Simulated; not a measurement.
## Single-point calculation of Ti₂₃LiO₄₈ (charge −3) (part 2 of 2)

Ti₂₃LiO₄₈ (defect cell, 72 atoms in the cell, total charge −3); DFT, HSE06, PAW, plane waves; cutoff 420 eV, 1×1×1 k-mesh, Fermi–Dirac smearing of 0.01 eV.

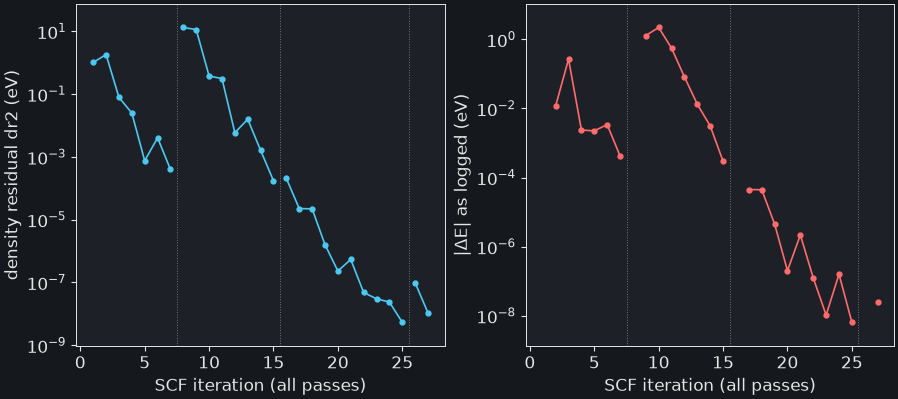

Convergence of the self-consistent field: density residual dr2 and size of the energy change against the SCF iteration. The run starts with a semilocal functional; after that each stretch between dotted lines is one SCF of the hybrid functional between two exact rebuilds of the exchange operator by the outer loop. Early passes are stopped at a loose threshold. The passes take 7, 8, 10 and 2 iterations.

```
hybrid outer 3: dexx = +2.142e-8 eV, tail = 2.23e-8 eV, Δε = 6.73e-5 eV (about 2.05e-5 eV left of the loop's levels), ΔF = 3.50e-4 eV/Å (tail 4.59e-4)
NSCF: frozen V_eff on 1 k-points
hybrid SCF converged: 3 outer / 20 inner (+7 warm-up), last move |dexx| = 2.14e-8 eV, tail = 2.23e-8 eV
Stability not checked: this state was not tested for a lower state beside it, because the functional holds exact exchange (a hybrid, or Hartree-Fock), whose exchange loop this test does not read (fock_operator; see scf.lower_state_search)
Free energy (F): -84980.261798 eV
Harris-Foulkes:  -84980.261798 eV  (|F-HF|=4.12e-9)
Internal energy: -84980.261798 eV  (E = F + TS)
E sigma→0 (E₀):  -84980.261798 eV
Fermi energy:    9.658111 eV
--- Per-component energies (eV) ---
  E_band       = -5963.279193
  E_kinetic    = 14824.683823
  E_local      = -36764.976269  (includes V_loc(G=0)·N_el)
  E_nonlocal   = 2207.235890
  E_hartree    = 13976.355303
  E_xc         = -4716.347279
  E_vxc        = -5923.655759  (∫ρ·V_xc dr)
  E_exx        = -1865.120275  (= α·E_x^exact, valence–valence)
  E_paw        = -30900.492204  (= ΣΔE_a)
  E_vpaw       = -4529.159290  (= ΣTr[D̂ρ^β])
  E_aug_tail   = 0.120053  (compensation charges beyond the density's cutoff)
  E_ewald      = -41736.486550
  E_core_change = -5.234249  (= ΣΔE_core)
  E_smearing   = -0.000000  (= −TS)
  E_closure    = -0.000041  (closes the sum)
  E_deformation_potential = -56.188943  (in the stress; not in F)
  Σ components = -84980.261798   (vs F -84980.261798, Δ=0.00e0)
--- Forces (eV/Å), atoms counted from 1 ---
  atom   1  Ti     0.00490107    -0.01013030     0.02166318
  atom   2  Ti    -0.00524200    -0.01006015    -0.01187650
  atom   3  Ti    -0.00263770    -0.01474265    -0.04174894
  atom   4  Ti    -0.01455694    -0.00432070     0.04047665
  atom   5  Ti    -0.01776779     0.00658220    -0.01764007
  atom   6  Ti    -0.00208564     0.00650371    -0.01399765
  atom   7  Ti    -0.00411247     0.00941963     0.04517214
  atom   8  Ti     0.00481975     0.00936789    -0.01659074
  atom   9  Ti    -0.00209362     0.01623240    -0.01656532
  atom  10  Ti     0.03287652    -0.02673237     0.22427261
  atom  11  Ti     0.01113379    -0.02673468    -0.19860435
  atom  12  Ti     0.08689760     0.07679180     0.14103348
  atom  13  Ti     0.09272697     0.07653028    -0.15087739
  atom  14  Ti     0.02454755     0.00796596     0.01518851
  atom  15  Ti     0.18325909    -0.20304344    -0.03995263
  atom  16  Ti     0.20681364    -0.18849387     0.03804469
  atom  17  Ti     0.04796702    -0.05038370     0.01306788
  atom  18  Ti    -0.20610965     0.19623037    -0.03956842
  atom  19  Ti    -0.18464106     0.19755727     0.02623196
  atom  20  Ti    -0.03843805     0.03442206     0.02698052
  atom  21  Ti    -0.06828667    -0.07820559     0.15215847
  atom  22  Ti    -0.08789574    -0.09068898    -0.16292001
  atom  23  Ti    -0.01182915    -0.01511397     0.00647840
  atom  24  Li     0.00379088    -0.00920290    -0.03043778
  atom  25  O      0.08526140     0.08380870    -0.07104453
  atom  26  O      0.07853060     0.07890687    -0.01227888
  atom  27  O      0.07039358     0.06868391     0.06903806
  atom  28  O      0.07699016     0.05706445    -0.03807859
  atom  29  O      0.06963950     0.05873791     0.01166799
  atom  30  O      0.06609806     0.05866936     0.02179092
  atom  31  O      0.05865191     0.07312133    -0.04267384
  atom  32  O      0.04473565     0.05694156     0.00403584
  atom  33  O      0.05951944     0.06413613     0.03242262
  atom  34  O      0.11956622     0.11784861     0.00302661
  atom  35  O      0.30798585     0.30845980     0.01364351
  atom  36  O      0.13077729     0.13026993     0.00631288
  atom  37  O     -0.11926713    -0.12014517    -0.00412727
  atom  38  O     -0.30427621    -0.30237471     0.01191393
  atom  39  O     -0.13285112    -0.12806329     0.00109544
  atom  40  O     -0.05960693    -0.07298601    -0.02408742
  atom  41  O     -0.05832049    -0.06853453    -0.01065846
  atom  42  O     -0.06056929    -0.06637899     0.02506821
  atom  43  O     -0.06161983    -0.05233532    -0.02878218
  atom  44  O     -0.05621931    -0.04273113    -0.01288849
  atom  45  O     -0.05514110    -0.04964826     0.03113128
  atom  46  O     -0.07479899    -0.07704273    -0.08918193
  atom  47  O     -0.07248865    -0.07277648     0.01075666
  atom  48  O     -0.07809336    -0.08273547     0.07169095
  atom  49  O     -0.12174378     0.11846470    -0.00207515
  atom  50  O     -0.11436981     0.12039750     0.00528270
  atom  51  O     -0.11870815     0.07725772    -0.00631324
  atom  52  O     -0.13436392     0.13584051    -0.00896781
  atom  53  O     -0.13879458     0.13779246     0.01872297
  atom  54  O     -0.08806551     0.08519542     0.00640438
  atom  55  O      0.09709346    -0.09503426    -0.10918413
  atom  56  O      0.09155079    -0.09368967     0.10456212
  atom  57  O     -0.02840943     0.03014552     0.00192140
  atom  58  O     -0.12922685     0.13242729    -0.00467201
  atom  59  O     -0.12792508     0.11959715     0.00219858
  atom  60  O     -0.07643421     0.10991247    -0.00859758
  atom  61  O      0.12156186    -0.11981933    -0.00968492
  atom  62  O      0.11467354    -0.11195187     0.00710531
  atom  63  O      0.07729093    -0.11734211     0.00093470
  atom  64  O     -0.12740351     0.12968699    -0.06098086
  atom  65  O     -0.11872291     0.11593835     0.07166257
  atom  66  O      0.00750786    -0.00831181    -0.00258100
  atom  67  O      0.12835418    -0.13119580     0.01606283
  atom  68  O      0.14298545    -0.14170176     0.00488038
  atom  69  O      0.07629934    -0.07718731    -0.00598598
  atom  70  O      0.13755604    -0.13408793    -0.01360216
  atom  71  O      0.12025949    -0.12948978     0.00925817
  atom  72  O      0.12012901    -0.08350614    -0.00607095
  max |Σ_I F_I| component: 6.24e-5 eV/Å
--- Charged-cell corrections in eV (Makov–Payne, q = -3.000 e, ε = 100.000) ---
  F (periodic)     = -84980.261798  (uncorrected; the corrections below are reported, never added to it)
  E_corr1          = +0.202834  (monopole, q²α_M/2εL)
  F Makov-Payne    = -84980.058964  (F + E_corr1; no measured alignment; for a localised charge, not one spread in a band: unchecked)
--- Band table (eV) ---
  k-point 0: bands = ["-53.3154", "-53.3138", "-53.2770", "-53.2734", "-53.2540", "-53.2505", "-53.1537", "-53.1503", "-53.1098", "-53.1041", ... 147 levels left out ..., "2.8131", "2.8237", "2.8577", "2.8723", "2.9469", "2.9687", "2.9807", "3.0047", "3.0569", "3.1224", "3.1337", "3.1597", "3.1864", "3.2076", "3.2539", "3.2559", "3.2881", "3.3147", "3.3662", "3.4142", "3.4169", "3.4572", "3.4672", "3.4840", "3.5125", "3.5151", "3.5712", "3.6172", "3.6780",
      "3.7241", "3.7632", "3.7777", "3.7860", "3.8341", "3.9066", "3.9451", "4.0017", "4.0424", "4.0657", "4.1274", "4.2521", "4.3723", "4.3797", "4.4115", "4.4558", "4.5653", "4.5713", "4.6076", "4.6254", "4.6950", "4.7174", "4.7573", "4.8270", "4.8446", "4.8710", "4.8894", "4.9139", "4.9707", "4.9905", "5.0134", "5.0215", "5.1182", "5.1486", "5.1502", "5.2108", "5.2600", "5.2841", "5.3040", "5.3470",
      "5.3571", "5.4173", "5.4434", "5.4557", "5.5147", "5.5517", "5.5609", "5.6593", "5.6713", "5.7027", "5.7369", "5.7443", "5.8573", "5.8803", "5.8865", "5.9047", "5.9814", "6.0070", "6.0642", "6.0743", "6.1326", "6.1364", "6.1378", "6.1978", "6.2262", "6.2370", "6.2503", "6.2722", "6.3129", "6.3153", "6.3947", "6.4172", "6.4600", "6.4798", "6.5032", "6.5461", "6.6318", "6.6863", "6.7088", "6.7386",
      "6.7682", "6.8187", "6.8657", "6.9209", "6.9430", "6.9545", "6.9624", "6.9867", "7.0602", "7.0818", "7.1940", "7.2103", "7.2207", "7.2676", "7.3366", "7.3681", "7.4740", "7.4827", "7.8311", "11.4854", "11.5236", "11.6602", "11.7935", "11.8104", "11.8786", "11.8828", "11.9289", "11.9505", "12.0262", "12.0366", "12.0849", "12.0933", "12.1284", "12.1505", "12.2049", "12.2165", "12.2200", "12.2449", "12.2653", "12.2809",
      "12.3566", "12.3817", "12.4499", "12.4553", "12.5462", "12.5640", "12.5767", "12.6292", "12.6816", "12.6896", "12.6964", "12.7066", "12.7293", "12.7508", "12.7651", "12.8017", "12.8048", "12.8452", "12.8479", "12.8884", "12.9522", "13.0042", "13.0174", "13.0303", "13.0461", "13.0682", "13.0738", "13.0864", "13.1411", "13.1681", "13.2008", "13.2382", "13.2741", "13.3126", "13.3677", "13.4333", "13.5147", "13.5350", "13.5642", "13.6296",
      "13.6567", "13.6839", "13.6912", "13.7404", "13.8031", "13.8753", "13.9494", "14.3006", "14.4365", "14.4869", "14.6212"]
--- Löwdin populations: 72 sites ---
  site symbol       q [e]
     0     Ti     10.4964
     1     Ti     10.4984
     2     Ti     10.4992
     3     Ti     10.4929
     4     Ti     10.4879
     5     Ti     10.4931
     6     Ti     10.4930
     7     Ti     10.4879
     8     Ti     10.4935
     9     Ti     10.4960
    10     Ti     10.4974
    11     Ti     10.5019
    12     Ti     10.5027
    13     Ti     10.4940
    14     Ti     10.5080
    15     Ti     10.5063
    16     Ti     10.4929
    17     Ti     10.5051
    18     Ti     10.5055
    19     Ti     10.4914
    20     Ti     10.5022
    21     Ti     10.5031
    22     Ti     10.4946
    23     Li      2.2974
    24      O      6.7590
    25      O      6.7561
    26      O      6.7589
    27      O      6.7493
    28      O      6.7481
    29      O      6.7504
    30      O      6.7492
    31      O      6.7482
    32      O      6.7501
    33      O      6.7502
    34      O      6.6887
    35      O      6.7538
    36      O      6.7524
    37      O      6.6877
    38      O      6.7510
    39      O      6.7511
    40      O      6.7485
    41      O      6.7484
    42      O      6.7511
    43      O      6.7488
    44      O      6.7483
    45      O      6.7601
    46      O      6.7558
    47      O      6.7574
    48      O      6.7479
    49      O      6.7479
    50      O      6.7468
    51      O      6.7623
    52      O      6.7633
    53      O      6.7722
    54      O      6.7166
    55      O      6.7177
    56      O      6.7845
    57      O      6.7485
    58      O      6.7478
    59      O      6.7463
    60      O      6.7484
    61      O      6.7482
    62      O      6.7460
    63      O      6.7173
    64      O      6.7192
    65      O      6.7801
    66      O      6.7641
    67      O      6.7647
    68      O      6.7731
    69      O      6.7483
    70      O      6.7481
    71      O      6.7458
  spilling = 0.004091 (of n_electrons = 570.000000)
```

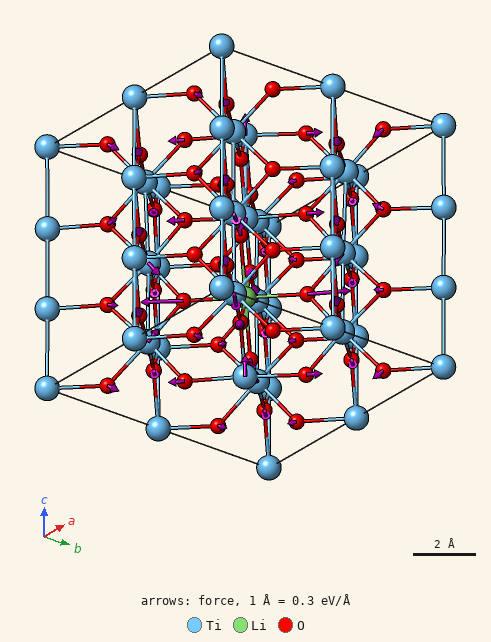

Forces on the atoms as pink arrows (ball-and-stick view of the cell of the calculation, seen at an oblique angle); the smallest are left out. The largest act on O35 (0.44 eV/Å); O38 (0.43 eV/Å); Ti18 (0.29 eV/Å); Ti15, Ti16 (0.28 eV/Å), among others. Atoms are counted from 1 in the order of the input and aren't labelled in the picture. 

## Summary

- outcome: converged
- electrons treated: 570
- free energy: −84980.2618 eV
- Fermi energy: 9.658 eV
- largest force (length of the vector): 0.436 eV/Å
- hardware: 8 threads of INTEL XEON PLATINUM @ 2.10GHz, 16 GiB of memory available, shared host
- wall time: 3.6 min (CPU time 27 min)
- peak memory: 5.3 GiB

The k-point mesh is coarse for a cell of this size, so the results may not be converged.
